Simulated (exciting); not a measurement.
# Electron–core-hole interaction in the O K spectrum of MgO (Periclase)

Aim: the O K absorption edge of MgO (Periclase) with the electron–hole interaction treated explicitly, and what each term of the kernel does.

Program: exciting sodium. Level of theory: X-ray absorption, core-level Bethe-Salpeter equation, exchange and statically screened direct term, Tamm-Dancoff, all-electron LAPW+lo PBEsol. Results are calculated unless marked as measured.

The database entry behind the starting cell differs from later determinations by our own check (about 0.1 % long), so it need not match the best structure at ambient conditions.

## 1. The starting structure

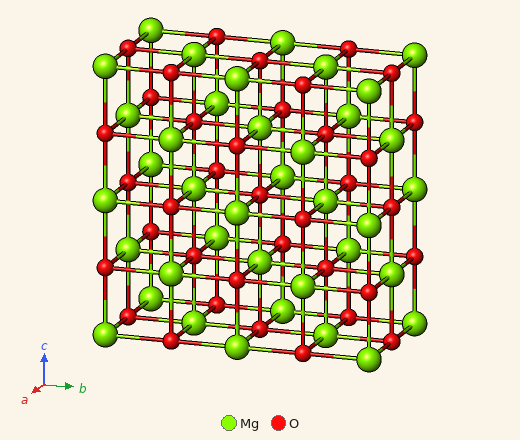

The cell as given, slightly off an axis (magnesium green, oxygen red). 1×2×2 cells are drawn. This picture shows the conventional cell, with its axes. Some periodic images of atoms are drawn too.

Structure file:

```xyz
2
Lattice="0.0000 2.1085 2.1085 2.1085 0.0000 2.1085 2.1085 2.1085 0.0000" Properties=species:S:1:pos:R:3 pbc="T T T"
Mg    0.0000    0.0000    0.0000
O     2.1085    2.1085    2.1085
```

Differences between curves are given as r.m.s. difference over r.m.s. height.

## 2. Ground state

The species files are the program's own, with muffin-tin radii set in the input.

Input file input.xml:

```
<input>
  <title>MgO</title>
  <structure speciespath="." autormt="false" epslat="1.0e-5">
    <crystal>
      <basevect>0.0000000000 3.9844875330 3.9844875330</basevect>
      <basevect>3.9844875330 0.0000000000 3.9844875330</basevect>
      <basevect>3.9844875330 3.9844875330 0.0000000000</basevect>
    </crystal>
    <species speciesfile="Mg.xml" rmt="2.240">
      <atom coord="0.0000000000 0.0000000000 0.0000000000"/>
    </species>
    <species speciesfile="O.xml" rmt="1.625">
      <atom coord="0.5000000000 0.5000000000 0.5000000000"/>
    </species>
  </structure>
  <groundstate do="fromscratch" xctype="GGA_PBE_SOL" ngridk="6 6 6" rgkmax="7" gmaxvr="14" nempty="8" swidth="0.001" maxscl="100" epsengy="1e-5"/>
</input>
```

Command:

```bash
> OMP_NUM_THREADS=1 mpirun -n 4 exciting
```

The log of the run:

```text
EXCITING SODIUM started
********************************************************************************
* Ground-state run starting from atomic densities                              *
********************************************************************************
+ Starting initialization                                                      +
 Lattice vectors (cartesian) :
      0.0000000000      3.9844875330      3.9844875330
      3.9844875330      0.0000000000      3.9844875330
      3.9844875330      3.9844875330      0.0000000000
 Reciprocal lattice vectors (cartesian) :
     -0.7884558874      0.7884558874      0.7884558874
      0.7884558874     -0.7884558874      0.7884558874
      0.7884558874      0.7884558874     -0.7884558874
 Unit cell volume                           :     126.5165709814
 Brillouin zone volume                      :       1.9606144201
 Species :    1 (Mg)
     parameters loaded from                 :    Mg.xml
     name                                   :    magnesium
     nuclear charge                         :     -12.00000000
     electronic charge                      :      12.00000000
     atomic mass                            :   44305.30463000
     muffin-tin radius                      :       2.24000000
     # of radial points in muffin-tin       :     300
     atomic positions (lattice) :
       1 :   0.00000000  0.00000000  0.00000000
 Species :    2 (O)
     parameters loaded from                 :    O.xml
     name                                   :    oxygen
     nuclear charge                         :      -8.00000000
     electronic charge                      :       8.00000000
     atomic mass                            :   29165.12203000
     muffin-tin radius                      :       1.62500000
     # of radial points in muffin-tin       :     250
     atomic positions (lattice) :
       1 :   0.50000000  0.50000000  0.50000000
 Total number of atoms per unit cell        :       2
 Spin treatment                             :    spin-unpolarised
 Number of Bravais lattice symmetries       :      48
 Number of crystal symmetries               :      48
 k-point grid                               :       6    6    6
 Total number of k-points                   :      16
 k-point set is reduced with crystal symmetries
 R^MT_min * |G+k|_max (rgkmax)              :       7.00000000
 Species with R^MT_min                      :       2 (O)
 Maximum |G+k| for APW functions            :       4.30769231
 Maximum |G| for potential and density      :      14.00000000
 G-vector grid sizes                        :      27    27    27
 Total number of G-vectors                  :    5961
 Maximum angular momentum used for
     APW functions                          :       8
     computing H and O matrix elements      :       8
     potential and density                  :       8
     inner part of muffin-tin               :       2
 Total nuclear charge                       :     -20.00000000
 Total electronic charge                    :      20.00000000
 Total core charge                          :       4.00000000
 Total valence charge                       :      16.00000000
 Number of empty states                     :       8
 Total number of valence states             :      17
 Maximum Hamiltonian size                   :     186
 Maximum number of plane-waves              :     174
 Total number of local-orbitals             :      12
 Exchange-correlation type                  :      22
     PBEsol, Phys. Rev. Lett. 100, 136406 (2008)
     Generalised gradient approximation (GGA)
 Smearing scheme                            :    Gaussian
 Smearing width                             :       0.00100000
 Using multisecant Broyden potential mixing
+ Ending initialization                                                        +
********************************************************************************
* Groundstate module started                                                   *
********************************************************************************
 Output level for this task is set to normal
+ Self-consistent loop started                                                 +
 Density and potential initialised from atomic data
+ SCF iteration number :    1                                                  +
 Total energy                               :      -277.01819528
 _______________________________________________________________
 Fermi energy                               :         0.15997429
 Kinetic energy                             :       274.65667858
 Coulomb energy                             :      -526.98302001
 Exchange energy                            :       -23.84117141
 Correlation energy                         :        -0.85068244
 DOS at Fermi energy (states/Ha/cell)       :         0.00000000
 Electron charges :
     core                                   :         4.00000000
     core leakage                           :         0.00000009
     valence                                :        16.00000000
     interstitial                           :         1.65712461
     charge in muffin-tin spheres :
                  atom     1    Mg          :        10.58520028
                  atom     2     O          :         7.75767511
     total charge in muffin-tins            :        18.34287539
     total charge                           :        20.00000000
 Estimated fundamental gap                  :         0.24194520
        valence-band maximum at    1      0.0000  0.0000  0.0000
     conduction-band minimum at    1      0.0000  0.0000  0.0000
[... further iterations ...]
| Convergence targets achieved. Performing final SCF iteration                 +
 Total energy                               :      -275.04921164
 _______________________________________________________________
 Fermi energy                               :         0.23219853
 Kinetic energy                             :       275.01470117
 Coulomb energy                             :      -525.64062341
 Exchange energy                            :       -23.56879924
 Correlation energy                         :        -0.85449016
 DOS at Fermi energy (states/Ha/cell)       :         0.00000000
 Electron charges :
     core                                   :         4.00000000
     core leakage                           :         0.00000009
     valence                                :        16.00000000
     interstitial                           :         1.93731293
     charge in muffin-tin spheres :
                  atom     1    Mg          :        10.76403242
                  atom     2     O          :         7.29865466
     total charge in muffin-tins            :        18.06268707
     total charge                           :        20.00000000
 Estimated fundamental gap                  :         0.17003044
        valence-band maximum at    1      0.0000  0.0000  0.0000
     conduction-band minimum at    1      0.0000  0.0000  0.0000
+ Self-consistent loop stopped                                                 +
 STATE.OUT is written
********************************************************************************
* Groundstate module stopped                                                   *
********************************************************************************
 Total time spent (seconds)                 :        10.67
- CAUTION! Warnings have been written in file WARNING.OUT !                    -
| EXCITING SODIUM stopped                                                      =
```

It took 12 s on 4 MPI ranks of Arm Neoverse V1, shared host.

The warnings file holds hints only, no warning.

The mesh shows a gap of 4.63 eV. Core levels (Dirac, from the valence top):

```csv
atom,level,energy (eV)
Mg,1s1/2,-1248.7
O,1s1/2,-501.5
```

## 3. A richer basis for the empty states

Each species file gets more local orbitals, built from u and its energy derivative at 0.15 Ha and u at 0.9 Ha.

input.xml is that of step 2.

Input file SPECIES.xml, added lines:

```
<lo l="L">  <!-- L = 0, 1, 2 -->
  <wf matchingOrder="0" trialEnergy="0.1500" searchE="false"/>
  <wf matchingOrder="1" trialEnergy="0.1500" searchE="false"/>
  <wf matchingOrder="0" trialEnergy="0.9000" searchE="false"/>
</lo>
```

Command:

```bash
> OMP_NUM_THREADS=1 mpirun -n 4 exciting
```

The log of the run:

```text
EXCITING SODIUM started
********************************************************************************
* Ground-state run starting from atomic densities                              *
********************************************************************************
+ Starting initialization                                                      +
[... lattice and species ...]
 Spin treatment                             :    spin-unpolarised
 Number of Bravais lattice symmetries       :      48
[...]
+ Self-consistent loop stopped                                                 +
 STATE.OUT is written
********************************************************************************
* Groundstate module stopped                                                   *
********************************************************************************
 Total time spent (seconds)                 :        10.20
- CAUTION! Warnings have been written in file WARNING.OUT !                    -
| EXCITING SODIUM stopped                                                      =
[key lines of the parts left out:]
Total energy                               :      -275.04991949
Fermi energy                               :         0.23271823
```

It took 12 s on 4 MPI ranks.

Against the first ground state the total energy moves by -10 meV an atom and the gap by -0.01 eV.

(Continued in part 2 of 3.)

[Banner, clock and machine lines of the logs are left out without a mark of their own.]

[Logs are printed without paths, hosts, clocks, repeated set-up lines and the standing remarks that a program may print on its own settings, such as how far it seeks lower states.]

[Hosts, paths, dates, database ids (printed as entryN), source tags and the programs' standing remarks are cut or masked in the printed files.]
